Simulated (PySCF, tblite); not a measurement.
# C5H11F: bond homolysis

What do calculations give for the bond homolysis of C5H11F (`CC(C)(C)CF`)?

Programs: tblite 0.8.0 and PySCF 2.14.0, with routines of our own; each step states its level. All values are computed. Atoms count from 0.

### 1 The system as given

17 atoms, charge 0, multiplicity 1; geometry from: start built from the parent or by distance geometry.

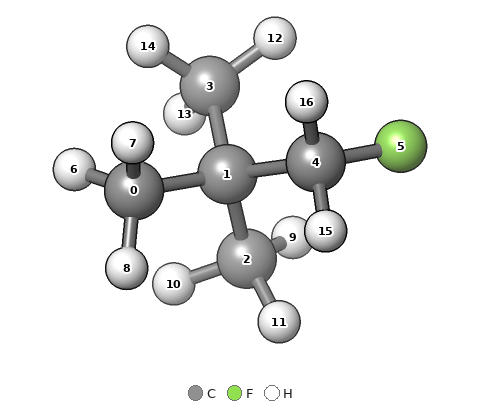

The starting geometry (carbon grey, fluorine green, hydrogen white).

### 2 Geometry optimisation with GFN2-xTB

The job: settings as JSON, then the geometry in Å.

```
{"job": {"kind": "relax", "xc": "GFN2-xTB", "basis": "xTB"}, "charge": 0, "multiplicity": 1}
C     -0.409000     0.516300    -1.356800
C     -0.002700     0.061600    -0.001200
C     -0.957100    -1.013500     0.474800
C      1.347100    -0.596600    -0.200600
C      0.041300     1.143300     1.065000
F      0.429500     0.717500     2.300900
H     -0.031800    -0.216400    -2.093000
H      0.058300     1.515200    -1.551800
H     -1.521800     0.568000    -1.421800
H     -0.483200    -1.685800     1.203000
H     -1.268200    -1.597300    -0.440700
H     -1.900800    -0.554200     0.895700
H      2.052100    -0.454400     0.659000
H      1.147700    -1.694600    -0.373600
H      1.766200    -0.220600    -1.141300
H     -0.992400     1.543700     1.184600
H      0.710700     1.992100     0.777900
```

Run with:

```console
> OMP_NUM_THREADS=1 python redox_run.py task.json out
```

The driver reads the jobs from task.json and runs them one after another.

Log:

```text
step      E/eV     max force
  0    -572.44708    1.809
  1    -572.66163    0.688
  2    -572.71428    0.572
  3    -572.75137    0.490
  4    -572.79312    0.444
  5    -572.82121    0.445
  6    -572.84566    0.484
  7    -572.86488    0.281
  8    -572.87701    0.257
  9    -572.88578    0.235
 10    -572.89610    0.331
 11    -572.90925    0.357
 12    -572.92304    0.234
 13    -572.93287    0.217
 14    -572.93846    0.170
 15    -572.94262    0.137
 16    -572.94603    0.130
 17    -572.94849    0.127
 18    -572.95064    0.132
 19    -572.95346    0.141
 20    -572.95794    0.195
 21    -572.96500    0.238
 22    -572.97488    0.290
 23    -572.98572    0.328
 24    -572.99564    0.236
 25    -573.00350    0.171
 26    -573.00829    0.183
 27    -573.01071    0.196
 28    -573.01415    0.173
 29    -573.01750    0.117
 30    -573.02069    0.086
 31    -573.02183    0.093
 32    -573.02297    0.108
 33    -573.02433    0.102
 34    -573.02625    0.105
 35    -573.02850    0.111
 36    -573.03086    0.104
 37    -573.03289    0.106
 38    -573.03432    0.159
 39    -573.03583    0.075
 40    -573.03676    0.054
 41    -573.03715    0.032
 42    -573.03731    0.032
 43    -573.03757    0.034
 44    -573.03780    0.054
 45    -573.03806    0.055
 46    -573.03829    0.036
 47    -573.03848    0.030
 48    -573.03863    0.028
 49    -573.03881    0.041
 50    -573.03908    0.055
 51    -573.03948    0.067
 52    -573.03996    0.059
 53    -573.04033    0.042
 54    -573.04055    0.033
 55    -573.04070    0.036
 56    -573.04086    0.035
 57    -573.04103    0.030
 58    -573.04118    0.027
 59    -573.04131    0.026
 60    -573.04141    0.030
 61    -573.04151    0.026
 62    -573.04159    0.024
 63    -573.04165    0.020
 64    -573.04171    0.019
 65    -573.04176    0.020
 66    -573.04181    0.016
 67    -573.04184    0.013
 68    -573.04186    0.014
 69    -573.04188    0.010
```

Relaxation path: (not every step is listed)

| step | energy from step 0 (eV) | largest force (eV/Å) |
| --- | --- | --- |
| 0 | 0.0000 | 1.8088 |
| 1 | -0.2145 | 0.6878 |
| 2 | -0.2672 | 0.5717 |
| 3 | -0.3043 | 0.4903 |
| 4 | -0.3460 | 0.4440 |
| 5 | -0.3741 | 0.4452 |
| 6 | -0.3986 | 0.4838 |
| 7 | -0.4178 | 0.2809 |
| 8 | -0.4299 | 0.2568 |
| 13 | -0.4858 | 0.2169 |
| 18 | -0.5036 | 0.1321 |
| 23 | -0.5386 | 0.3281 |
| 28 | -0.5671 | 0.1735 |
| 33 | -0.5772 | 0.1024 |
| 38 | -0.5872 | 0.1586 |
| 43 | -0.5905 | 0.0342 |
| 48 | -0.5915 | 0.0283 |
| 53 | -0.5933 | 0.0424 |
| 58 | -0.5941 | 0.0267 |
| 63 | -0.5946 | 0.0195 |
| 64 | -0.5946 | 0.0192 |
| 65 | -0.5947 | 0.0202 |
| 66 | -0.5947 | 0.0163 |
| 67 | -0.5948 | 0.0135 |
| 68 | -0.5948 | 0.0136 |
| 69 | -0.5948 | 0.0099 |

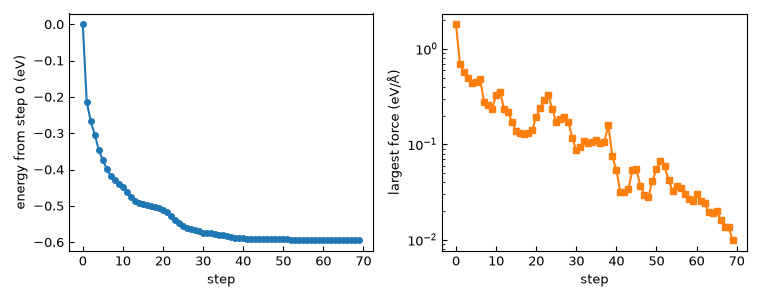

Energy and largest force along the relaxation.

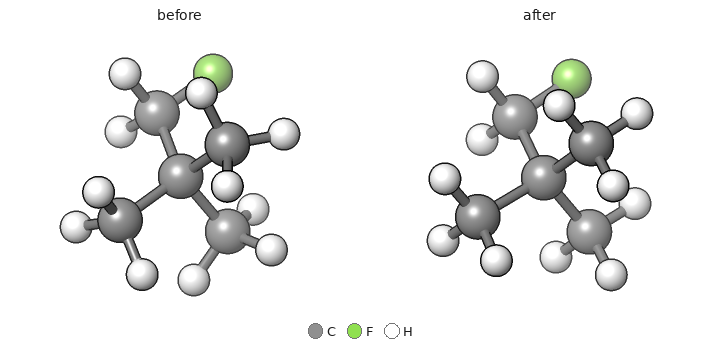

Before and after, at one scale.

Close pairs (by a distance rule), those that changed most:

| bond | before (Å) | after (Å) | change (Å) |
| --- | --- | --- | --- |
| C0–C1 | 1.486 | 1.530 | +0.043 |
| C2–H11 | 1.131 | 1.088 | -0.043 |
| C2–H10 | 1.129 | 1.087 | -0.042 |
| C3–H13 | 1.129 | 1.087 | -0.042 |
| C3–H12 | 1.121 | 1.087 | -0.034 |
| C0–H7 | 1.120 | 1.088 | -0.032 |
| C0–H8 | 1.116 | 1.088 | -0.028 |
| C4–H16 | 1.118 | 1.095 | -0.023 |

The end geometry stands in the next job.

### 3 Infrared spectrum with GFN2-xTB

The job: settings as JSON, then the geometry in Å.

```
{"job": {"kind": "ir", "xc": "GFN2-xTB", "basis": "xTB"}, "charge": 0, "multiplicity": 1}
C     -0.507920     0.540634    -1.362362
C     -0.006615    -0.006588    -0.024872
C     -0.967591    -1.075541     0.499515
C      1.393617    -0.600257    -0.191385
C      0.053714     1.154880     0.974249
F      0.489248     0.730888     2.207021
H     -0.554468    -0.258898    -2.097225
H      0.158818     1.313681    -1.738344
H     -1.502849     0.967151    -1.255792
H     -0.635744    -1.435323     1.470316
H     -1.008071    -1.917771    -0.186760
H     -1.971207    -0.669294     0.607099
H      1.769698    -0.951386     0.766427
H      1.370451    -1.439796    -0.881915
H      2.082303     0.147359    -0.578971
H     -0.935550     1.598535     1.128940
H      0.758172     1.925786     0.644240
```

Log:

```text
mode    cm-1     km/mol
  1     104.3      4.87
  2     182.8      0.21
  3     217.7      3.54
  4     231.2      0.03
  5     242.6      0.75
  6     318.5      0.43
  7     334.9      2.32
  8     404.1      0.12
  9     412.8      0.68
 10     516.8      3.55
 11     789.9      2.52
 12     927.3      0.66
 13     942.1      6.81
 14     967.5      0.92
 15     969.1      3.78
 16     971.6      0.80
 17    1034.2     30.47
 18    1054.4     56.27
 19    1058.3      1.63
 20    1198.0      0.48
 21    1242.6     15.40
 22    1270.6     13.10
 23    1291.8     17.39
 24    1333.9      2.51
 25    1408.2      7.10
 26    1408.6      5.09
 27    1429.3      2.96
 28    1451.4      0.20
 29    1488.0      0.06
 30    1493.0      0.32
 31    1493.8      0.11
 32    1504.8      3.38
 33    1505.0      3.11
 34    1511.8      7.60
 35    2937.3     39.97
 36    2945.2     36.52
 37    3026.7      0.95
 38    3031.4     27.57
 39    3032.8     42.57
 40    3034.7     41.84
 41    3038.7     32.22
 42    3040.1     36.14
 43    3045.9     12.86
 44    3047.4     60.09
 45    3049.6     38.48
ZPE 394.412  H(298)-E 417.357  G(298)-E 313.031 kJ/mol  S 349.91 J/(mol K)
```

Hardware: 1 thread of Arm Neoverse V1, shared host.

Which atoms move in the most intense modes:

| cm⁻¹ | km/mol | atoms |
| --- | --- | --- |
| 1054 | 56.3 | C4 37 %, F5 22 % |
| 2937 | 40.0 | H16 46 %, H15 44 % |
| 2945 | 36.5 | H15 49 %, H16 47 % |
| 3033 | 42.6 | H14 45 %, H8 23 %, H13 15 % |
| 3035 | 41.8 | H8 33 %, H7 22 %, H6 13 %, H14 13 % |
| 3040 | 36.1 | H10 45 %, H13 14 %, H6 11 % |
| 3047 | 60.1 | H6 66 %, H10 11 % |
| 3050 | 38.5 | H9 45 %, H12 37 % |

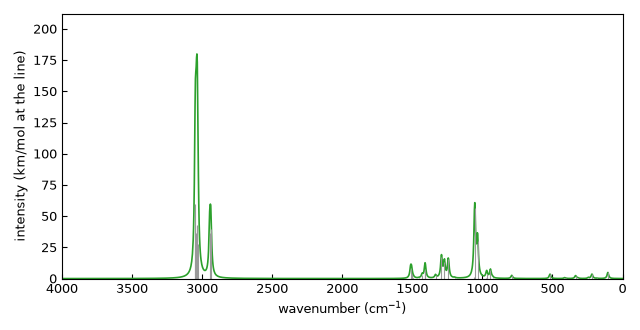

The infrared spectrum from these modes, unscaled. Lines are broadened to a width of 14 cm⁻¹ (Lorentzian).

### 4 Relaxing the molecule at PBE0-D3(BJ)/def2-SVP

The job, as its differences from that of step 3:

```diff
@@ -1,2 +1,2 @@
-{"job": {"kind": "ir", "xc": "GFN2-xTB", "basis": "xTB"}, "charge": 0, "multiplicity": 1}
+{"job": {"xc": "PBE0", "basis": "def2-SVP", "d3": "d3bj", "grid": 1, "kind": "geom"}, "charge": 0, "multiplicity": 1}
 C     -0.507920     0.540634    -1.362362
```

Log:

```text
step   0  E = -296.45538297  max force = 0.012152
step   1  E = -296.45696857  max force = 0.001385
step   2  E = -296.45697578  max force = 0.000152
optimisation converged
```

Wall time 22 s (1 thread of Arm Neoverse V1, shared host).

The steps of the relaxation:

| step | energy from step 0 (eV) | largest force component (eV/Å) |
| --- | --- | --- |
| 0 | 0.0000 | 0.6249 |
| 1 | -0.0431 | 0.0712 |
| 2 | -0.0433 | 0.0078 |

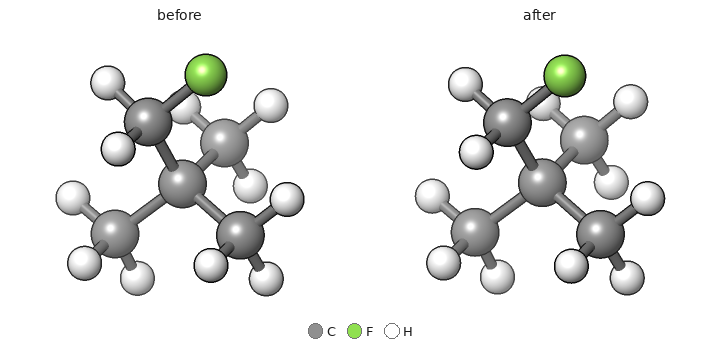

The geometry before (left) and after (right).

Distances of close pairs at the start and the end, largest changes first:

| bond | before (Å) | after (Å) | change (Å) |
| --- | --- | --- | --- |
| C0–H8 | 1.088 | 1.102 | +0.014 |
| C0–H7 | 1.088 | 1.102 | +0.014 |
| C3–H14 | 1.088 | 1.102 | +0.014 |
| C0–H6 | 1.087 | 1.101 | +0.014 |
| C2–H11 | 1.088 | 1.102 | +0.014 |
| C2–H10 | 1.087 | 1.101 | +0.014 |
| C3–H13 | 1.087 | 1.101 | +0.014 |
| C3–H12 | 1.087 | 1.100 | +0.013 |

The final coordinates are the input of the step that follows.

| at the end point | value |
| --- | --- |
| point group (found at 0.08 Å tolerance) | Cs |
| rotational constants (GHz, main isotopes) | 4.428, 2.593, 2.588 |
| dipole moment (D) | 1.60 |

### 5 Single point (C5H11F): M06-2X/def2-TZVP

Geometry: PBE0-D3(BJ)/def2-SVP.

The job: settings as JSON, then the geometry in Å.

```
{"job": {"kind": "sp", "xc": "M06-2X", "basis": "def2-TZVP", "grid": 3}, "charge": 0, "multiplicity": 1}
C     -0.488938     0.536152    -1.362228
C     -0.003683    -0.006672    -0.019103
C     -0.959118    -1.084586     0.494098
C      1.405802    -0.583475    -0.158050
C      0.020933     1.153296     0.969219
F      0.439735     0.737462     2.210591
H     -0.529618    -0.268841    -2.112267
H      0.184433     1.318203    -1.749117
H     -1.500078     0.967217    -1.281229
H     -0.640286    -1.447854     1.482037
H     -0.988440    -1.942443    -0.195722
H     -1.984979    -0.693737     0.591311
H      1.785100    -0.925342     0.816147
H      1.409589    -1.440862    -0.849113
H      2.107955     0.169624    -0.550988
H     -0.987731     1.591438     1.075806
H      0.709555     1.943733     0.620283
```

Log:

```text
coarse grid: 58392 points
cycle   1  E = -296.9282005760  dE =  6.260e-01  |g| = 5.028e-01  |ddm| = 2.750e+00
cycle   2  E = -296.9351258886  dE = -6.925e-03  |g| = 5.338e-01  |ddm| = 7.534e-01
cycle   3  E = -296.9795862821  dE = -4.446e-02  |g| = 5.303e-02  |ddm| = 3.872e-01
cycle   4  E = -296.9799464075  dE = -3.601e-04  |g| = 2.618e-02  |ddm| = 5.335e-02
cycle   5  E = -296.9800942761  dE = -1.479e-04  |g| = 5.064e-03  |ddm| = 2.411e-02
cycle   6  E = -296.9801000128  dE = -5.737e-06  |g| = 1.278e-03  |ddm| = 5.546e-03
final grid: 192744 points
cycle   7  E = -296.9817484977  dE = -1.101e-05  |g| = 1.896e-03  |ddm| = 1.760e-02
cycle   8  E = -296.9817487587  dE = -2.610e-07  |g| = 1.730e-03  |ddm| = 2.723e-03
cycle   9  E = -296.9817492324  dE = -4.738e-07  |g| = 2.317e-04  |ddm| = 1.252e-03
cycle  10  E = -296.9817492409  dE = -8.478e-09  |g| = 1.244e-04  |ddm| = 2.657e-04
cycle  11  E = -296.9817492442  dE = -3.303e-09  |g| = 1.603e-05  |ddm| = 1.143e-04
converged SCF energy = -296.9817492442
```

Run time: 37 s. Hardware: 1 thread of Arm Neoverse V1, shared host; peak memory 1 GiB.

### 6 Geometry optimisation with GFN2-xTB

This step treats C₄H₈F radical, labelled `C[C](C)CF` (the label fixes atoms and charge, not where charge and spin sit).

The job: settings as JSON, then the geometry in Å.

```
{"job": {"kind": "relax", "xc": "GFN2-xTB", "basis": "xTB"}, "charge": 0, "multiplicity": 2}
C      0.012600    -0.012800    -0.024400
C     -0.969800    -1.075900     0.471100
C      1.423300    -0.591100    -0.154900
C      0.018400     1.167900     0.948600
F      0.436500     0.733600     2.221900
H     -0.651300    -1.449600     1.473300
H     -0.988000    -1.936600    -0.206700
H     -1.973500    -0.684700     0.596300
H      1.794100    -0.932200     0.814900
H      1.400200    -1.443500    -0.843800
H      2.101000     0.165700    -0.557900
H     -0.996200     1.584700     1.075700
H      0.698400     1.946100     0.636900
```

Log:

```text
step      E/eV     max force
  0    -470.48762    2.978
  1    -470.62664    1.730
  2    -470.69419    0.348
  3    -470.70387    0.390
  4    -470.72178    0.418
  5    -470.74367    0.636
  6    -470.78198    0.710
  7    -470.81362    0.500
  8    -470.83779    0.517
  9    -470.85890    0.448
 10    -470.87041    0.335
 11    -470.87957    0.202
 12    -470.88606    0.139
 13    -470.88897    0.108
 14    -470.89028    0.098
 15    -470.89111    0.064
 16    -470.89172    0.051
 17    -470.89210    0.038
 18    -470.89225    0.027
 19    -470.89231    0.020
 20    -470.89235    0.016
 21    -470.89238    0.011
 22    -470.89240    0.012
 23    -470.89241    0.010
```

Relaxation path:

| step | energy from step 0 (eV) | largest force (eV/Å) |
| --- | --- | --- |
| 0 | 0.0000 | 2.9781 |
| 1 | -0.1390 | 1.7301 |
| 2 | -0.2066 | 0.3479 |
| 3 | -0.2163 | 0.3895 |
| 4 | -0.2342 | 0.4185 |
| 5 | -0.2561 | 0.6362 |
| 6 | -0.2944 | 0.7099 |
| 7 | -0.3260 | 0.5003 |
| 8 | -0.3502 | 0.5172 |
| 9 | -0.3713 | 0.4482 |
| 10 | -0.3828 | 0.3345 |
| 11 | -0.3920 | 0.2021 |
| 12 | -0.3984 | 0.1390 |
| 13 | -0.4013 | 0.1076 |
| 14 | -0.4027 | 0.0977 |
| 15 | -0.4035 | 0.0644 |
| 16 | -0.4041 | 0.0513 |
| 17 | -0.4045 | 0.0376 |
| 18 | -0.4046 | 0.0268 |
| 19 | -0.4047 | 0.0195 |
| 20 | -0.4047 | 0.0158 |
| 21 | -0.4048 | 0.0112 |
| 22 | -0.4048 | 0.0115 |
| 23 | -0.4048 | 0.0096 |

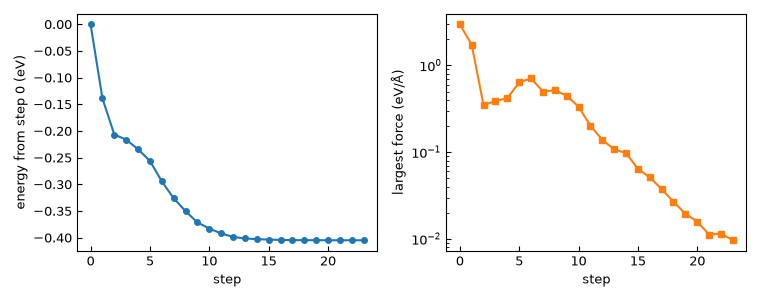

Energy and force, step by step.

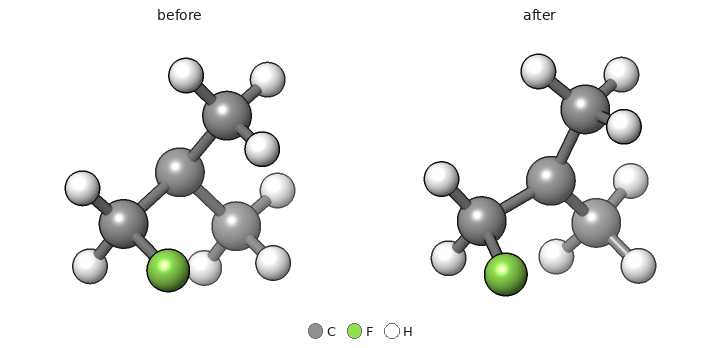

Before and after, at one scale.

Close pairs (by a distance rule), those that changed most:

| bond | before (Å) | after (Å) | change (Å) |
| --- | --- | --- | --- |
| C0–C3 | 1.530 | 1.477 | -0.053 |
| C0–C2 | 1.530 | 1.483 | -0.047 |
| C0–C1 | 1.530 | 1.483 | -0.047 |
| C1–H5 | 1.116 | 1.097 | -0.019 |
| C3–H12 | 1.079 | 1.095 | +0.015 |
| C3–H11 | 1.104 | 1.095 | -0.009 |
| C2–H9 | 1.096 | 1.088 | -0.008 |
| C1–H6 | 1.096 | 1.089 | -0.007 |

The final coordinates are the input of the step that follows.

### 7 Vibrational analysis with GFN2-xTB

The job: settings as JSON, then the geometry in Å.

```
{"job": {"kind": "ir", "xc": "GFN2-xTB", "basis": "xTB"}, "charge": 0, "multiplicity": 2}
C      0.127496    -0.157006     0.345375
C     -0.985446    -1.124940     0.501592
C      1.446494    -0.609479    -0.160252
C      0.029341     1.161201     1.003307
F      0.405429     1.093853     2.362100
H     -0.919392    -1.647774     1.463858
H     -0.959499    -1.880774    -0.281280
H     -1.950397    -0.619451     0.479256
H      2.068663    -0.994670     0.657037
H      1.333736    -1.409508    -0.889594
H      1.995030     0.215685    -0.613877
H     -0.995474     1.546211     1.019073
H      0.709673     1.898208     0.564466
```

Log:

```text
mode    cm-1     km/mol
  1      31.0      0.13
  2      42.1      5.17
  3      66.8      1.61
  4     170.4      8.10
  5     358.1      1.28
  6     373.2      0.79
  7     485.1     11.43
  8     820.7      9.40
  9     827.5    114.15
 10     933.4      3.65
 11     947.6      0.01
 12    1003.5      0.07
 13    1018.8     10.11
 14    1041.2      6.36
 15    1193.5      0.01
 16    1291.4     10.70
 17    1298.8      5.17
 18    1324.6     47.64
 19    1387.8     13.69
 20    1400.1      5.51
 21    1433.7      0.08
 22    1459.7      0.50
 23    1468.2      1.58
 24    1473.5      7.01
 25    1475.9      7.57
 26    2891.1      4.22
 27    2894.7     27.88
 28    2936.0     33.59
 29    2938.4     34.12
 30    3004.3     26.09
 31    3007.0     31.00
 32    3017.4      1.14
 33    3022.7     62.87
ZPE 281.351  H(298)-E 303.061  G(298)-E 198.504 kJ/mol  S 350.69 J/(mol K)
```

The strongest bands and the atoms that carry them (share of the mass-weighted mode):

| cm⁻¹ | km/mol | atoms |
| --- | --- | --- |
| 828 | 114.2 | C3 61 %, F4 37 % |
| 1325 | 47.6 | C0 56 % |
| 2895 | 27.9 | H8 60 %, H5 32 % |
| 2936 | 33.6 | H11 65 %, H12 31 % |
| 2938 | 34.1 | H12 62 %, H11 29 % |
| 3004 | 26.1 | H10 90 % |
| 3007 | 31.0 | H7 90 % |
| 3023 | 62.9 | H9 56 %, H6 33 % |

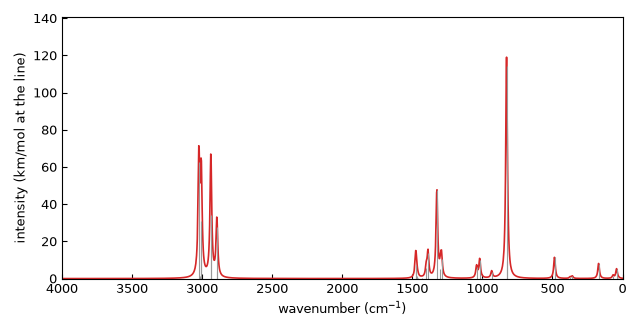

The infrared spectrum from these modes, unscaled. Lines are broadened to a width of 14 cm⁻¹ (Lorentzian).

### 8 Relaxing the molecule at PBE0-D3(BJ)/def2-SVP

This step treats C4H8F radical, labelled `C[C](C)CF` (the label fixes atoms and charge, not where charge and spin sit).

The job, as its differences from that of step 7:

```diff
@@ -1,2 +1,2 @@
-{"job": {"kind": "ir", "xc": "GFN2-xTB", "basis": "xTB"}, "charge": 0, "multiplicity": 2}
+{"job": {"xc": "PBE0", "basis": "def2-SVP", "d3": "d3bj", "grid": 1, "kind": "geom"}, "charge": 0, "multiplicity": 2}
 C      0.127496    -0.157006     0.345375
```

Log:

```text
step   0  E = -256.55346939  max force = 0.016277
step   1  E = -256.55478074  max force = 0.008137
step   2  E = -256.55494207  max force = 0.001371
step   3  E = -256.55497338  max force = 0.000459
step   4  E = -256.55501138  max force = 0.001156
step   5  E = -256.55474773  max force = 0.004031
step   6  E = -256.55495104  max force = 0.002166
step   7  E = -256.55500522  max force = 0.001311
step   8  E = -256.55501621  max force = 0.000881
step   9  E = -256.55502330  max force = 0.000581
step  10  E = -256.55503594  max force = 0.000904
step  11  E = -256.55504533  max force = 0.000389
optimisation converged
```

It took 68 s on 1 thread of Arm Neoverse V1, shared host.

Relaxation path: (the energy doesn't fall at every step)

| step | energy from step 0 (eV) | largest force component (eV/Å) |
| --- | --- | --- |
| 0 | 0.0000 | 0.8370 |
| 1 | -0.0357 | 0.4184 |
| 2 | -0.0401 | 0.0705 |
| 3 | -0.0409 | 0.0236 |
| 4 | -0.0420 | 0.0594 |
| 5 | -0.0348 | 0.2073 |
| 6 | -0.0403 | 0.1114 |
| 7 | -0.0418 | 0.0674 |
| 8 | -0.0421 | 0.0453 |
| 9 | -0.0423 | 0.0299 |
| 10 | -0.0426 | 0.0465 |
| 11 | -0.0429 | 0.0200 |

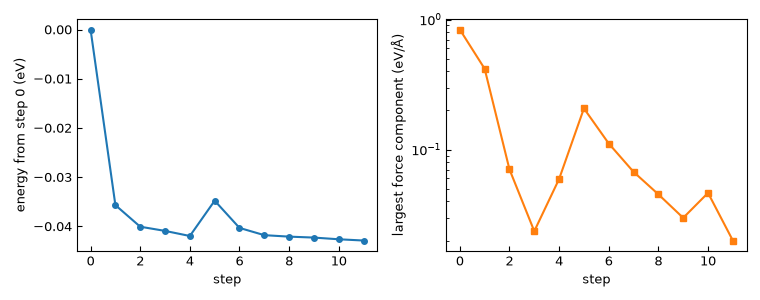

Energy and largest force along the relaxation.

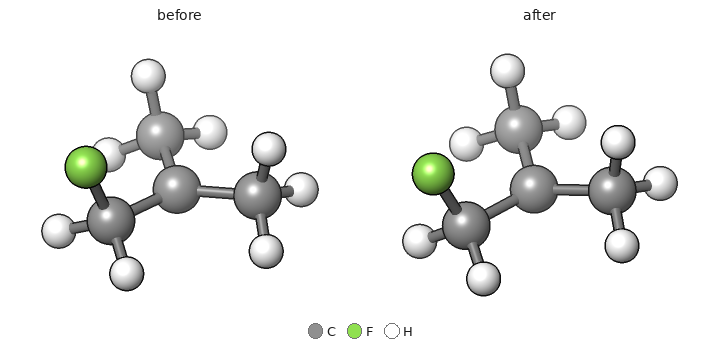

The geometry before (left) and after (right).

Close pairs (by a distance rule), those that changed most:

| bond | before (Å) | after (Å) | change (Å) |
| --- | --- | --- | --- |
| C3–F4 | 1.411 | 1.394 | -0.017 |
| C1–H6 | 1.089 | 1.102 | +0.013 |
| C2–H9 | 1.088 | 1.102 | +0.013 |
| C1–H5 | 1.097 | 1.109 | +0.012 |
| C2–H8 | 1.097 | 1.109 | +0.012 |
| C1–H7 | 1.090 | 1.101 | +0.012 |
| C2–H10 | 1.090 | 1.101 | +0.011 |
| C3–H12 | 1.095 | 1.104 | +0.009 |

The end geometry stands in the next job.

| at the end point | value |
| --- | --- |
| rotational constants (GHz, main isotopes) | 6.718, 3.752, 2.880 |
| dipole moment (D) | 1.62 |
| ⟨S²⟩ | 0.755 |

(Continued in part 2 of 4.)
